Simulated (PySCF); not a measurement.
# UCISD/STO-3G run of CHSe (SMILES [CH]=[Se])

Aim: the vertical ionisation energy of CHSe at UCISD/STO-3G, from 2 runs. 

The calculation is run with PySCF 2.14.0.

16 further runs of the same task are left out: 6 that didn't finish, 10 set aside as unsound or not needed.

**1. Starting point**

CHSe: 3 atoms, total charge 0, spin state doublet. SMILES: `[CH]=[Se]`. The shape comes from GFN2-xTB, which is rough for such elements, and wasn't checked as a minimum.

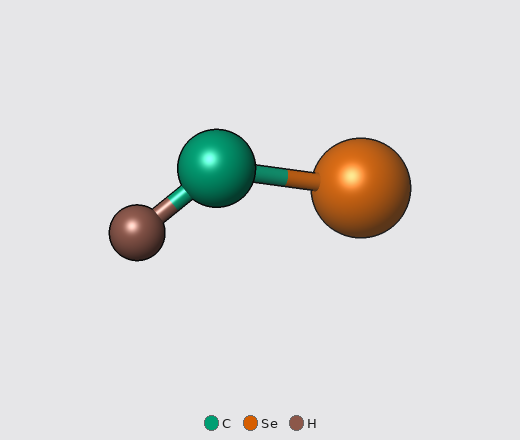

The structure, seen from a chosen angle (carbon teal, selenium orange, hydrogen brown).

**2. A single-point energy at UCISD/STO-3G**

Input file run.py:

```python
from pyscf import gto, scf, ci

molecule = gto.Mole()
molecule.atom = '''
C     -0.683571     0.332667    -0.332535
Se     1.984571     1.194269     1.217097
H     -1.301001    -1.526937    -0.884562
'''
molecule.basis = 'sto-3g'
molecule.verbose = 3
molecule.max_memory = 1860
molecule.unit = 'bohr'
molecule.charge = 0
molecule.spin = 1
molecule.build()

mf = scf.UHF(molecule)
mf.conv_tol = 1e-10
mf.kernel()
if not mf.converged:
    mf = mf.newton().run(mf.mo_coeff, mf.mo_occ)

cisd = ci.CISD(mf, frozen=10)
cisd.kernel()
e_tot = cisd.e_tot
print('Final energy', e_tot)
```

Run with:

```bash
$ OMP_NUM_THREADS=1 python run.py
```

The log of the run:

```text
SCF not converged.
SCF energy = -2411.41448569267 after 50 cycles  <S^2> = 0.83152143  2S+1 = 2.0799245
converged SCF energy = -2411.44004759971  <S^2> = 1.3225882  2S+1 = 2.5080576
E(UCISD) = -2411.52233443375  E_corr = -0.08228683403587184
Final energy -2411.5223344337496
```

Run time: 1.2 s. Hardware: 1 thread of Arm Neoverse V1, shared host; peak memory 0.12 GiB.

**3. The singlet cation**

Input file calc.py:

```python
from pyscf import gto, ci

mol = gto.M(
    atom=[
    ('C', (-0.361730, 0.176040, -0.175970)),
    ('Se', (1.050190, 0.631980, 0.644060)),
    ('H', (-0.688460, -0.808020, -0.468090)),
],
    max_memory=1860,
    charge=1,
    verbose=3,
    spin=0,
    basis='sto-3g',
)

myscf = mol.RHF()
myscf.conv_tol = 1e-10
myscf.kernel()
if not myscf.converged:
    myscf = myscf.newton().run(myscf.mo_coeff, myscf.mo_occ)

cisd = ci.CISD(myscf, frozen=10)
cisd.kernel()
energy = cisd.e_tot
print('E(%s) = %.9f' % ('CISD', energy))
```

Run with:

```bash
$ OMP_NUM_THREADS=1 python calc.py
```

The log of the run:

```text
converged SCF energy = -2411.16944670759
E(RCISD) = -2411.326446858822  E_corr = -0.157000151228899
E(CISD) = -2411.326446859
```

Run time: 1 s. Hardware: 1 thread of Arm Neoverse V1, shared host; peak memory 0.12 GiB.

**4. Results**

At UCISD/STO-3G, 10 core orbitals frozen:

| quantity | value |
| --- | --- |
| doublet CHSe: total energy | -2411.52233 Eh |
| doublet CHSe: dipole moment (Hartree–Fock density) | 0.95 D |
| doublet CHSe: HOMO energy (Hartree–Fock orbitals) (highest over α and β) | -6.13 eV |
| doublet CHSe: LUMO energy (Hartree–Fock orbitals) (lowest over α and β) | 4.30 eV |
| doublet CHSe: correlation energy (10 core orbitals frozen) | -82.3 mEh |
| doublet CHSe: ⟨S²⟩ of the reference determinant | 1.323 |
| singlet cation: total energy | -2411.32645 Eh |
| singlet cation: HOMO energy (Hartree–Fock orbitals) | -17.83 eV |
| singlet cation: LUMO energy (Hartree–Fock orbitals) | -6.05 eV |
| singlet cation: HOMO–LUMO gap (Hartree–Fock orbitals) | 11.79 eV |
| singlet cation: correlation energy (10 core orbitals frozen) | -157.0 mEh |
| vertical ionisation energy (to the singlet cation) | 5.330 eV |

In words: Removing an electron at fixed nuclei costs 5.33 eV (123 kcal/mol). Only the singlet of the ionised species was computed; a triplet could lie lower. In a minimal basis such a difference can be off by several eV, whatever the method. ⟨S²⟩ (doublet CHSe) is 1.32 where a pure doublet has 0.75: the reference is spin-contaminated. Mulliken charges (doublet CHSe) of the mean-field density run from -0.17 on C1 to +0.11 on Se2; they depend strongly on the basis. Mulliken charges (singlet cation) of the mean-field density run from +0.04 on C1 to +0.72 on Se2; they depend strongly on the basis.
